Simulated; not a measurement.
C3H6Si (SMILES C#CC[SiH3])

Input file:

```
crystal:
  periodic: [false, false, false]
  atoms:
    - {symbol: C, position_ang: [-1.355635, 1.267517, -1.466003]}
    - {symbol: C, position_ang: [-0.378055, 0.864990, -0.895475]}
    - {symbol: C, position_ang: [0.759295, 0.338127, -0.176362]}
    - {symbol: Si, position_ang: [0.228112, -1.034459, 1.013580]}
    - {symbol: H, position_ang: [-2.212501, 1.634106, -1.979293]}
    - {symbol: H, position_ang: [1.502294, -0.066537, -0.871385]}
    - {symbol: H, position_ang: [1.254200, 1.128931, 0.396837]}
    - {symbol: H, position_ang: [-0.400329, -2.141636, 0.251115]}
    - {symbol: H, position_ang: [-0.740733, -0.494312, 1.999338]}
    - {symbol: H, position_ang: [1.426352, -1.547825, 1.730647]}
basis:
  gaussian: {orbitals: def2-TZVPP}
hamiltonian: {xc: pbe0, dispersion: d4}
output: {orbitals: {seedname: orbitals}}
```

Launched as:

```sh
dft run in.yaml --threads 2 --pin off --events-out ev --progress --plain --max-ram 4352MiB
```

Geometry: PBE0-D4/def2-TZVP.

Computed with an electronic-structure code, RKS PBE0-D4/def2-TZVPP.

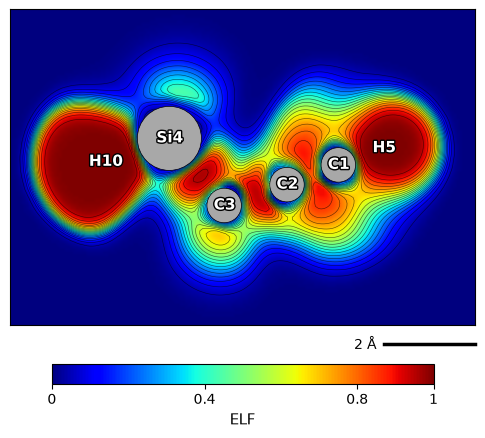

Figure 1. ELF on the plane of atoms C2, C3 and Si4. Grey discs cover the atomic cores.

### Interpret the plot.

The plane passes through C, Si and H nuclei. C–C (1.20 Å): the ELF peaks at about 0.80 between the atoms (a short, multiple covalent bond). C–Si (1.89 Å): the ELF peaks at about 0.95 between the atoms (a covalent bond). C–H (1.06 Å): the ELF climbs to about 1 towards the hydrogen, as it does in any bond to H (a covalent bond by its length). Si–H (1.49 Å): the ELF climbs to about 1 towards the hydrogen.

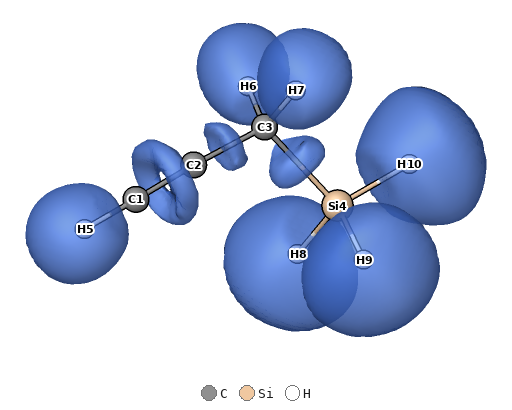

Figure 2. Isosurface of the ELF at 0.85 (blue), seen at a tilt. Core shells and regions of very low density are left out.

### What do the ELF domains correspond to?

The ELF exceeds this value in two regions between bonded C–C atoms (shared pairs), one region between bonded C–Si atoms (shared pairs) and six regions around hydrogen nuclei.

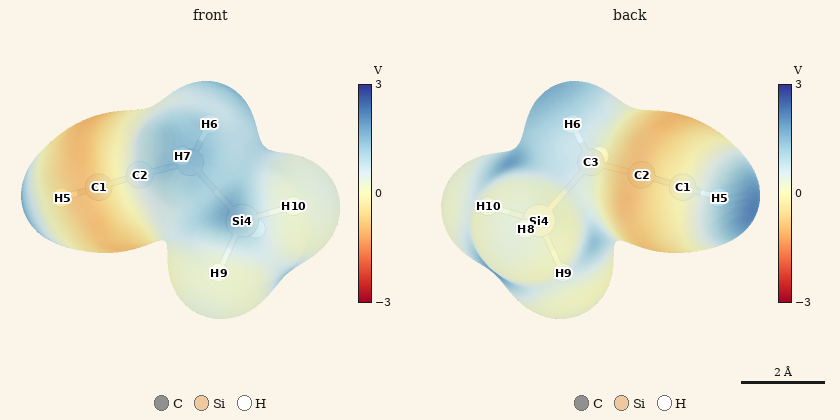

Figure 3. The molecular electrostatic potential painted on the density surface at 0.004 e/bohr³, seen from the front and from behind; the colour scale runs from red (negative) to blue (positive).

### Where is the surface potential most negative and most positive?

The most negative region (about −1.0 V) lies over C1 and C2, the most positive (about +2.2 V) over H5.

Timing: the PBE0-D4/def2-TZVPP single point behind this (10 atoms in its input) needed 2.4 s of wall time on 2 threads of AMD EPYC 9R14. The host was shared, and the program was a development build.
